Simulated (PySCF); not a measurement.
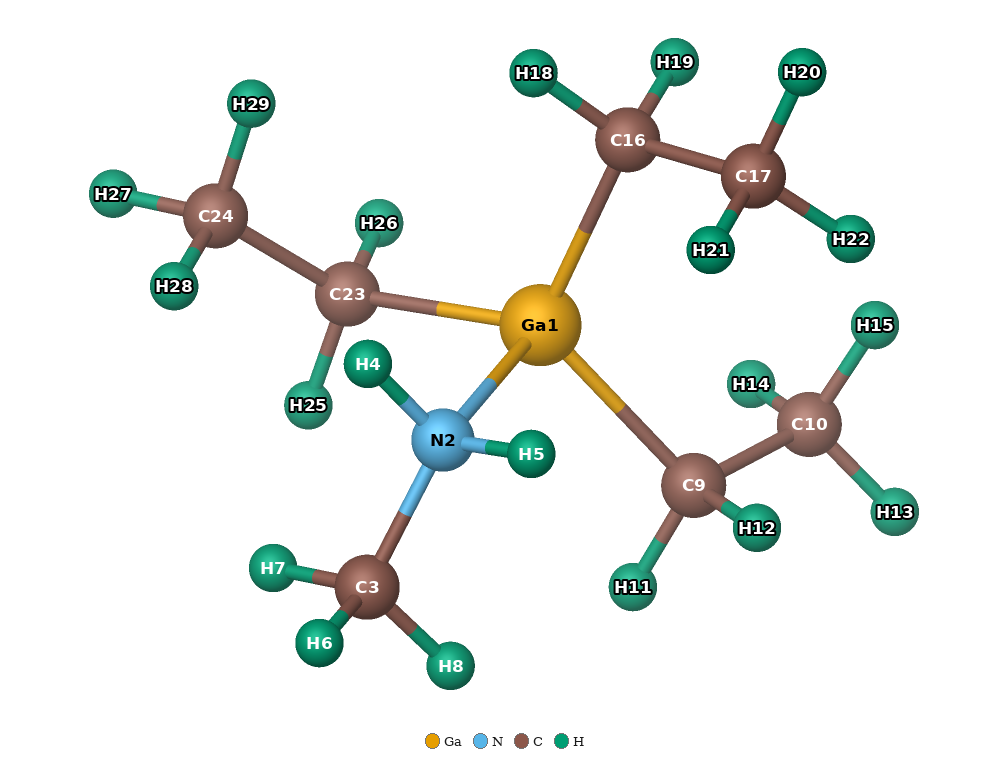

Computed geometry: PBE0-D3(BJ)/def2-SVP optimisation. No frequency run is at hand to confirm it as a minimum. Method: delta-SCF UKS SCAN, pcX-2 on the ionised atom (unc-x2c-TZVPall on a metal), pcseg-1 elsewhere, spin-free X2C (PySCF 2.14.0).

Give the core-electron binding energies (to vacuum) of N2 1s, C3 1s, C9 1s, C10 1s.

| atom | level | binding energy (eV) |
| --- | --- | --- |
| N2 | 1s | 406.4 |
| C3 | 1s | 292.3 |
| C9 | 1s | 288.8 |
| C10 | 1s | 289.9 |

The PySCF run behind this (29 atoms in its input) needed 98 s on 2 threads of Intel Xeon Platinum 8259CL, with a peak memory of 1.5 GiB. The host was shared with other jobs, which can slow a run.
